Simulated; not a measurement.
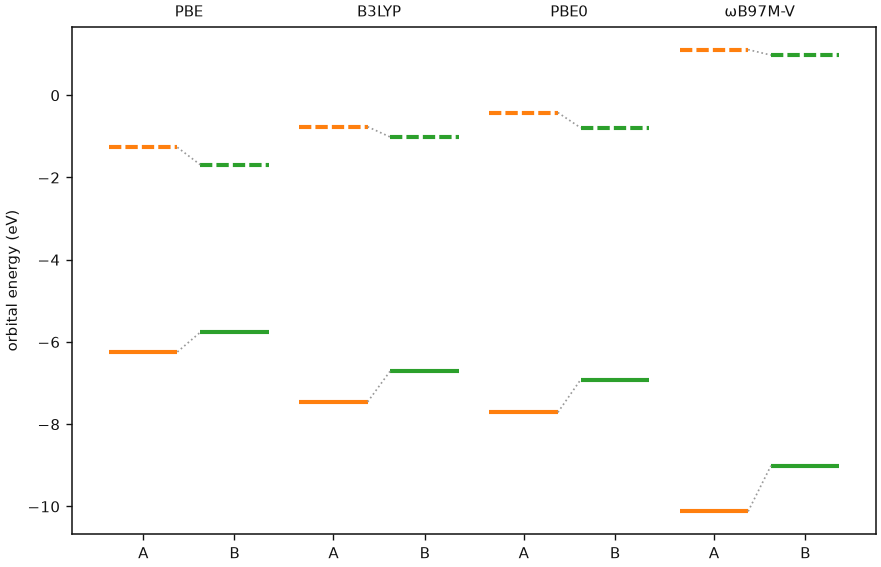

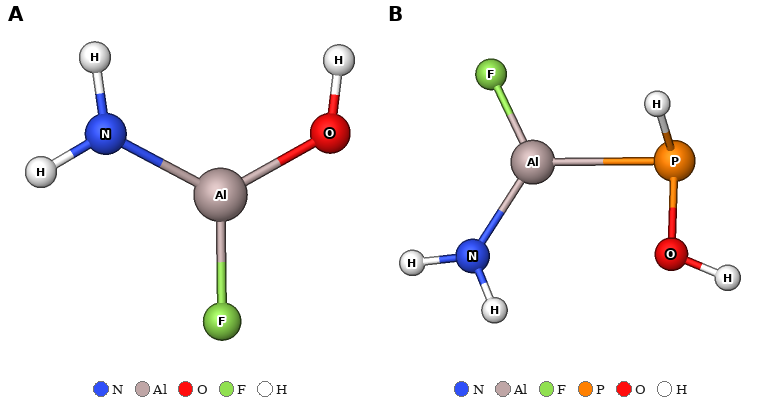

One change: A, AlNH₃OF (SMILES [NH2][Al]([OH])[F]), becomes B, AlPNH₄OF (SMILES [NH2][Al]([F])[PH]O, trivalent P–OH tautomer). OH on Al is replaced by PH₂O (bound through P). HOMO (solid) and LUMO (dashed) computed in def2-TZVPP at PBE0-D4/def2-TZVP geometries, both minima by their frequencies, gas phase. Empty levels above zero depend strongly on the basis.

What does the change do to HOMO and LUMO?

PBE: the HOMO rises by 0.48 eV, the LUMO falls by 0.42 eV, and the separation goes from 4.98 to 4.08 eV. B3LYP: the HOMO rises by 0.76 eV, the LUMO falls by 0.25 eV, and the separation goes from 6.69 to 5.68 eV. PBE0: the HOMO rises by 0.80 eV, the LUMO falls by 0.37 eV, and the separation goes from 7.29 to 6.12 eV. ωB97M-V: the HOMO rises by 1.11 eV, the LUMO falls by 0.13 eV, and the separation goes from 11.23 to 9.99 eV.

Do the functionals agree on the effect?

They agree on the direction for both levels; the HOMO shift lies between 0.48 and 1.11 eV and the LUMO shift between −0.42 and −0.13 eV, while the separations themselves differ by up to 6.3 eV between functionals.

Note: one conformer of each flexible molecule.
